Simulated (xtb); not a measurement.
# GFN2-xTB (hess scc accuracy 1) run of BGeAsH5O (SMILES [GeH3][O]B[AsH])

Aim: the harmonic vibrations of BGeAsH5O. 

Program for the calculation: xtb 6.7.1.

7 further runs of the same task are left out: 7 set aside as unsound or not needed.

### Step 1. Starting point

BGeAsH5O: 9 atoms, total charge 0, spin state doublet. SMILES: `[GeH3][O]B[AsH]`. The shape was relaxed beforehand at GFN2-xTB. This is one conformer, not always the lowest.

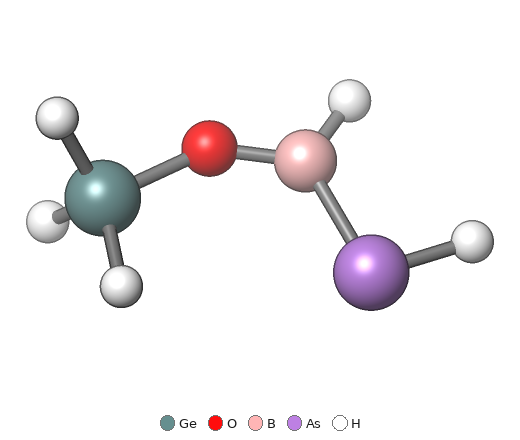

Viewed from a chosen angle; germanium teal, oxygen red, boron pink, arsenic purple, hydrogen white.

### Step 2. The harmonic vibrations at GFN2-xTB (hess scc accuracy 1)

The input, detailed.inp:

```
$chrg 0
$spin 1
$hess
   sccacc=1
$end
```

The input, start.xyz:

```xyz
9
AsBGeH5O
Ge     0.04439800     1.72247200     0.03173200
O      0.42817400     0.16903900    -0.61951700
B      0.25408600    -1.14561700    -0.43862700
As    -0.80439700    -1.90306200     1.07999400
H     -0.75737600     2.38710200    -1.04486900
H     -0.73069800     1.59455700     1.31796300
H      1.38066200     2.36591100     0.23833400
H      0.77199100    -1.84113000    -1.24352300
H     -0.58683900    -3.34928300     0.67851300
```

Started as:

```bash
$ xtb start.xyz --hess -I detailed.inp > start.out 2> xtb.err
```

What it wrote:

```text
* xtb version 6.7.1
[...]
          :  # basis functions                  33          :
[...]
          :  # electrons                        23          :
[...]
          :  Hamiltonian                  GFN2-xTB          :
[...]
          :  net charge                          0          :
          :  unpaired electrons                  1          :
[...]
   *** convergence criteria satisfied after 14 iterations ***
[...]
         ::                     SUMMARY                     ::
         :::::::::::::::::::::::::::::::::::::::::::::::::::::
         :: total energy             -12.156387997609 Eh    ::
         :: gradient norm              0.000018630097 Eh/a0 ::
         :: HOMO-LUMO gap              3.432564971568 eV    ::
         ::.................................................::
         :: SCC energy               -12.216587494132 Eh    ::
         :: -> isotropic ES            0.031915665392 Eh    ::
         :: -> anisotropic ES         -0.003149484233 Eh    ::
         :: -> anisotropic XC         -0.000088642748 Eh    ::
         :: -> dispersion             -0.005510647074 Eh    ::
         :: repulsion energy           0.060199496522 Eh    ::
         :: add. restraining           0.000000000000 Eh    ::
         :: total charge               0.000000000000 e     ::
         :::::::::::::::::::::::::::::::::::::::::::::::::::::
[...]
        12        1.0000           -0.3235995              -8.8056 (HOMO)
        13                         -0.1974563              -5.3731 (LUMO)
[...]
     #   Z          covCN         q      C6AA      α(0)
     1  32 Ge       3.627     0.208   167.950    23.288
     2   8 O        1.574    -0.367    20.276     6.076
     3   5 B        2.704     0.300    17.048     6.926
     4  33 As       1.925     0.052   230.492    28.476
     5   1 H        0.938    -0.006     3.166     2.782
     6   1 H        0.936    -0.006     3.156     2.778
     7   1 H        0.938    -0.006     3.155     2.777
     8   1 H        0.934    -0.130     6.737     4.058
     9   1 H        0.970    -0.045     3.958     3.109
[...]
molecular dipole:
                 x           y           z       tot (Debye)
 q only:       -0.352       0.387       0.543
   full:        0.093       0.536      -0.109       1.409
molecular quadrupole (traceless):
[...]
          | TOTAL ENERGY              -12.156387997627 Eh   |
          | TOTAL ENTHALPY            -12.104075585732 Eh   |
          | TOTAL FREE ENERGY         -12.145861165672 Eh   |
          | GRADIENT NORM               0.000018404314 Eh/α |
[...]
```

Standard error:

```text
normal termination of xtb
```

It took 0.27 s on 1 thread of Intel Xeon at 2.70GHz, shared host.

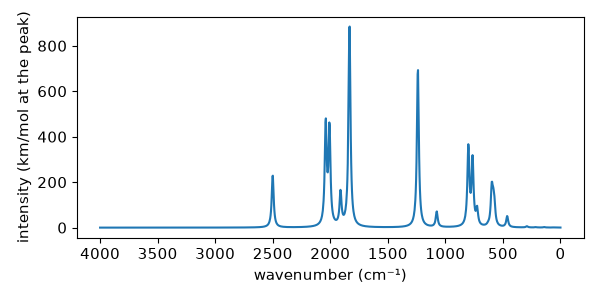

Harmonic infrared spectrum, unscaled, lines broadened by 10 cm⁻¹.

### Step 3. What came out

Level: GFN2-xTB (hess scc accuracy 1).

| quantity | value |
| --- | --- |
| total energy | -12.15639 Eh |
| dipole moment | 1.41 D |
| HOMO energy (partly filled) | -8.81 eV |
| LUMO energy | -5.37 eV |
| dispersion energy | -14.47 kJ/mol |
| mean polarisability (D4 model) | 80.3 bohr³ |
| lowest harmonic wavenumber | 35 cm⁻¹ |
| highest harmonic wavenumber | 2500 cm⁻¹ |
| zero-point energy | 115.3 kJ/mol |

In words: All 21 modes are real, so the shape is a minimum at this level. Mulliken charges run from -0.37 on O2 to +0.30 on B3.
